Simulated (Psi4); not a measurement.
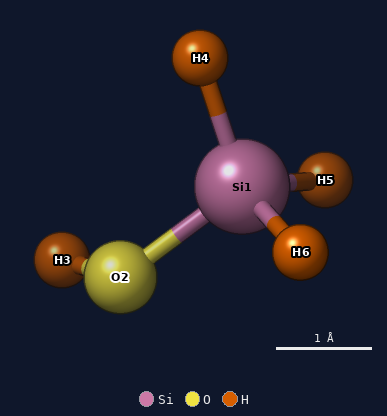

The structure as given in the input (ball-and-stick view, seen at a tilt; atoms are numbered from 1 in the order of the input). Bond lengths as drawn: H–O 0.95 Å, H–Si 1.45 to 1.46 Å and O–Si 1.63 Å.

Property calculation, with input and output: SiH$_{4}$O

- system: SiH$_{4}$O (Si(OH)H3), SMILES [H][Si]([H])([H])O
- method: wB97X-D/def2-TZVP, RKS (Psi4 1.11)

The geometry comes from this level: GFN2-xTB.

Log
```
Psi4 1.11 release

   => Loading Basis Set <=

    Name: DEF2-TZVP
    Role: ORBITAL
    Keyword: BASIS

   => WB97X-D: Empirical Dispersion <=

    Chai and Head-Gordon Dispersion Correction

        s6 =       1.000000

         ---------------------------------------------------------
                                   SCF
                              RKS Reference
                        1 Threads,   1525 MiB Core
         ---------------------------------------------------------

  ==> Geometry <==

    Molecular point group: c1
    Full point group: C1

    Geometry (in Angstrom), charge = 0, multiplicity = 1:

       Center              X                  Y                   Z               Mass
    ------------   -----------------  -----------------  -----------------  -----------------
         SI          -0.007675729105    -0.021682334151    -0.558739300756    27.976926534650
         O           -0.007275729105     0.001377665849     1.066300699244    15.994914619570
         H            0.379584270895     0.714227665849     1.566430699244     1.007825032230
         H            1.365414270895    -0.019482334151    -1.067679300756     1.007825032230
         H           -0.708115729105     1.151667665849    -1.084019300756     1.007825032230
         H           -0.708335729105    -1.266382334151    -0.827259300756     1.007825032230

  Running in c1 symmetry.

  Rotational constants: A =      2.61333  B =      0.47699  C =      0.46727 [cm^-1]
  Rotational constants: A =  78345.65899  B =  14299.81163  C =  14008.54286 [MHz]
  Nuclear repulsion =   65.669477756288146

  Charge       = 0
  Multiplicity = 1
  Electrons    = 26
  Nalpha       = 13
  Nbeta        = 13

  ==> Algorithm <==

  SCF Algorithm Type is PK.
  DIIS enabled.
  MOM disabled.
  Fractional occupation disabled.
  Guess Type is SAD.
  Energy threshold   = 1.00e-06
  Density threshold  = 1.00e-06
  Integral threshold = 1.00e-12

  ==> Primary Basis <==

  Basis Set: DEF2-TZVP
    Blend: DEF2-TZVP
    Number of shells: 40
    Number of basis functions: 92
    Number of Cartesian functions: 102
    Spherical Harmonics?: true
    Max angular momentum: 3

  ==> DFT Potential <==

   => LibXC <=

    Version 7.1.2

   => Composite Functional: WB97X-D <=

    wB97X-D Hyb-GGA Exchange-Correlation Functional

    Deriv               =              1
    GGA                 =           TRUE
    Meta                =          FALSE

    Exchange Hybrid     =           TRUE
    MP2 Hybrid          =          FALSE

   => Exchange-Correlation Functionals <=

    1.0000   wB97X-D range-separated functional

   => Exact (HF) Exchange <=

    0.7780            HF,LR [omega = 0.2000]
    0.2220               HF

   => LibXC Density Thresholds  <==

    XC_HYB_GGA_XC_WB97X_D:  1.00E-14

   => Molecular Quadrature <=

    Radial Scheme          =       TREUTLER
    Pruning Scheme         =           NONE
    Nuclear Scheme         =       TREUTLER

    Blocking Scheme        =         OCTREE
    BS radius alpha        =              1
    Pruning alpha          =              1
    Radial Points          =             15
    Spherical Points       =             26
    Total Points           =           2314
    Total Blocks           =             35
    Max Points             =            158
    Max Functions          =             92
    Weights Tolerance      =       1.00E-15

  ==> Integral Setup <==

  Using in-core PK algorithm.
   Calculation information:
      Number of atoms:                   6
      Number of AO shells:              40
      Number of primitives:             71
      Number of atomic orbitals:       102
      Number of basis functions:        92

      Integral cutoff                 1.00e-12
      Number of threads:                 1

  Performing in-core PK
  Using 27458343 doubles for integral storage.
  We computed 329322 shell quartets total.
  Whereas there are 336610 unique shell quartets.

  Computing range-separated integrals for PK
  We computed 329322 wK shell quartets total.
  Whereas there are 336610 wK unique shell quartets.

  ==> DiskJK: Disk-Based J/K Matrices <==

    J tasked:                  Yes
    K tasked:                  Yes
    wK tasked:                 Yes
    Omega:               2.000E-01
    Memory [MiB]:             1138
    Schwarz Cutoff:          1E-12

  Cached 100.0% of DFT collocation blocks in 0.006 [GiB].

  Minimum eigenvalue in the overlap matrix is 2.7809453959E-03.
  Reciprocal condition number of the overlap matrix is 5.0703439137E-04.
    Using symmetric orthogonalization.

  ==> Pre-Iterations <==

  SCF Guess: Superposition of Atomic Densities via on-the-fly atomic UHF (no occupation information).

   -------------------------
    Irrep   Nso     Nmo
   -------------------------
     A         92      92
   -------------------------
    Total      92      92
   -------------------------

  ==> Iterations <==

                        Total Energy        Delta E     RMS |[F,P]|

   @RKS iter SAD:  -366.58884500504314   -3.66589e+02   0.00000e+00
   @RKS iter   1:  -367.00985308567573   -4.21008e-01   7.34372e-03 DIIS/ADIIS
   @RKS iter   2:  -366.95827965716660    5.15734e-02   8.41476e-03 DIIS/ADIIS
   @RKS iter   3:  -367.16055352673703   -2.02274e-01   6.15910e-04 DIIS/ADIIS
   @RKS iter   4:  -367.16161570953227   -1.06218e-03   1.28562e-04 DIIS/ADIIS
   @RKS iter   5:  -367.16169201345895   -7.63039e-05   2.65659e-05 DIIS
   @RKS iter   6:  -367.16169738962668   -5.37617e-06   3.73205e-06 DIIS
   @RKS iter   7:  -367.16169753999026   -1.50364e-07   8.35853e-07 DIIS
  Energy and wave function converged.

  ==> Post-Iterations <==

   Electrons on quadrature grid:
      Ntotal   =   26.0320067728 ; deviation = 3.201e-02

    Orbital Energies [Eh]
    ---------------------

    Doubly Occupied:

       1A    -66.261791     2A    -19.235739     3A     -5.395982
       4A     -3.744258     5A     -3.742046     6A     -3.741339
       7A     -1.111293     8A     -0.673375     9A     -0.562928
      10A     -0.476103    11A     -0.468935    12A     -0.413212
      13A     -0.388576

    Virtual:

      14A      0.070918    15A      0.131691    16A      0.142348
      17A      0.148569    18A      0.152976    19A      0.240528
      20A      0.242978    21A      0.307921    22A      0.315953
      23A      0.321685    24A      0.342308    25A      0.383380
      26A      0.390191    27A      0.498458    28A      0.503879
      29A      0.564872    30A      0.594229    31A      0.608326
      32A      0.642427    33A      0.663500    34A      0.774903
      35A      0.810495    36A      0.971201    37A      0.998312
      38A      1.005065    39A      1.048639    40A      1.069622
      41A      1.097035    42A      1.104546    43A      1.132830
      44A      1.204343    45A      1.243238    46A      1.278354
      47A      1.369401    48A      1.423608    49A      1.429187
      50A      1.464794    51A      1.627440    52A      1.663049
      53A      1.800324    54A      1.920690    55A      1.936454
      56A      1.950611    57A      2.014062    58A      2.051877
      59A      2.084517    60A      2.140778    61A      2.206893
      62A      2.330570    63A      2.366094    64A      2.397451
      65A      2.451509    66A      2.456116    67A      2.563020
      68A      2.703750    69A      2.820156    70A      2.863610
      71A      2.915083    72A      2.943295    73A      2.993130
      74A      3.506764    75A      3.938742    76A      5.213558
      77A      5.227912    78A      5.253956    79A      5.293883
      80A      5.511541    81A      5.557644    82A      6.272747
      83A      6.278416    84A      6.360584    85A      6.457132
      86A      6.563806    87A      6.629377    88A      6.692386
      89A      6.941773    90A      7.101676    91A     11.230339
      92A     43.568915

    Final Occupation by Irrep:
              A
    DOCC [    13 ]
    NA   [    13 ]
    NB   [    13 ]

  @RKS Final Energy:  -367.16169753999026

   => Energetics <=

    Nuclear Repulsion Energy =             65.6694777562881455
    One-Electron Energy =                -638.0875052594219596
    Two-Electron Energy =                 227.4341568689390272
    DFT Exchange-Correlation Energy =     -22.1766648359626437
    Empirical Dispersion Energy =          -0.0011620698328462
    VV10 Nonlocal Energy =                  0.0000000000000000
    Total Energy =                       -367.1616975399902572

Computation Completed

Properties will be evaluated at   0.000000,   0.000000,   0.000000 [a0]

Properties computed using the SCF density matrix

 Multipole Moments:

 ------------------------------------------------------------------------------------
     Multipole            Electronic (a.u.)      Nuclear  (a.u.)        Total (a.u.)
 ------------------------------------------------------------------------------------

 L = 1.  Multiply by 2.5417464519 to convert [e a0] to [Debye]
 Dipole X            :         -0.0469035            0.3078006            0.2608971
 Dipole Y            :         -0.0683522            0.5432950            0.4749428
 Dipole Z            :          1.3380631           -1.3312588            0.0068043
 Magnitude           :                                                    0.5419264

 ------------------------------------------------------------------------------------

	total time  =          4 seconds =       0.07 minutes

Properties will be evaluated at   0.000000,   0.000000,   0.000000 [a0]

Properties computed using the WB97X-D density matrix

 Multipole Moments:

 ------------------------------------------------------------------------------------
     Multipole            Electronic (a.u.)      Nuclear  (a.u.)        Total (a.u.)
 ------------------------------------------------------------------------------------

 L = 1.  Multiply by 2.5417464519 to convert [e a0] to [Debye]
 Dipole X            :         -0.0469035            0.3078006            0.2608971
 Dipole Y            :         -0.0683522            0.5432950            0.4749428
 Dipole Z            :          1.3380631           -1.3312588            0.0068043
 Magnitude           :                                                    0.5419264

 L = 2.  Multiply by 1.3450342976 to convert [e a0^2] to [Debye ang]
 Quadrupole XX       :        -26.5821508           10.7591043          -15.8230465
 Quadrupole XY       :         -0.6148460            1.1722656            0.5574195
 Quadrupole XZ       :         -0.6905068            1.7438712            1.0533644
 Quadrupole YY       :        -27.3918384           12.3100328          -15.0818057
 Quadrupole YZ       :         -2.0637239            4.0001085            1.9363847
 Quadrupole ZZ       :        -82.3358644           67.5635894          -14.7722750
 Traceless XX        :         18.8544671          -19.4518045           -0.5973374
 Traceless YY        :         18.0447794          -17.9008760            0.1439034
 Traceless ZZ        :        -36.8992465           37.3526805            0.4534340

 ------------------------------------------------------------------------------------
  Mulliken Charges: (a.u.)
   Center  Symbol    Alpha    Beta     Spin     Total
       1    SI     6.76256  6.76256  0.00000  0.47487
       2     O     4.27984  4.27984  0.00000 -0.55968
       3     H     0.34266  0.34266  0.00000  0.31469
       4     H     0.54725  0.54725  0.00000 -0.09450
       5     H     0.54522  0.54522  0.00000 -0.09045
       6     H     0.52246  0.52246  0.00000 -0.04493

   Total alpha = 13.00000, Total beta = 13.00000, Total charge = -0.00000

  Lowdin Charges: (a.u.)
   Center  Symbol    Alpha    Beta     Spin     Total
       1    SI     6.92871  6.92871  0.00000  0.14258
       2     O     4.06574  4.06574  0.00000 -0.13148
       3     H     0.41610  0.41610  0.00000  0.16781
       4     H     0.53279  0.53279  0.00000 -0.06558
       5     H     0.53263  0.53263  0.00000 -0.06527
       6     H     0.52403  0.52403  0.00000 -0.04806

  Total alpha = 13.00000, Total beta = 13.00000, Total charge = -0.00000

    Psi4 run time: 0:00:03.93
```

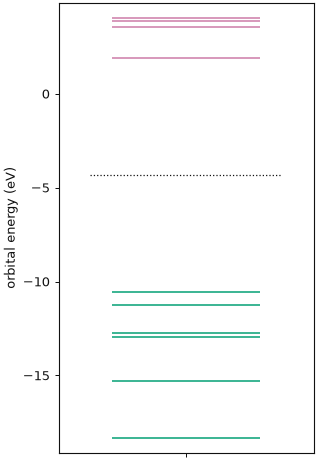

Orbital energies near the frontier; the dotted line parts filled from empty levels, and levels within 0.02 eV of each other stand side by side. Highest filled −10.57 eV, lowest empty 1.93 eV, 12.50 eV apart.

This output came from the following input.

The input (calc.dat)
```
memory 1.6 GB

molecule molecule1 {
  Si    -0.059940    -0.114970    -0.407910
  O     -0.059540    -0.091910     1.217130
  H      0.327320     0.620940     1.717260
  H      1.313150    -0.112770    -0.916850
  H     -0.760380     1.058380    -0.933190
  H     -0.760600    -1.359670    -0.676430
  symmetry c1
}

set globals {
  basis def2-TZVP
  puream true
  scf_type pk
  dft_radial_points 15
  dft_spherical_points 26
}

e, wfn = energy("wb97x-d", return_wfn=True)
oeprop(wfn, "DIPOLE", "QUADRUPOLE", "MULLIKEN_CHARGES", "LOWDIN_CHARGES", title="WB97X-D")
```

Run as:
```bash
psi4 calc.dat calc.out -n 1
```

Summary

- outcome: converged
- total energy: −367.161698 hartree
- dispersion energy: −0.001162 hartree
- basis functions: 92
- HOMO: −10.57 eV
- LUMO: 1.93 eV
- dipole moment: 1.38 D
- hardware: 1 thread of AMD EPYC (Zen 3), 64 GiB of memory available, shared host
- wall time: 5.4 s
- peak memory: 0.4 GiB

These settings are looser than, or depart from, a standard set-up, so the numbers are not reference values for this system.
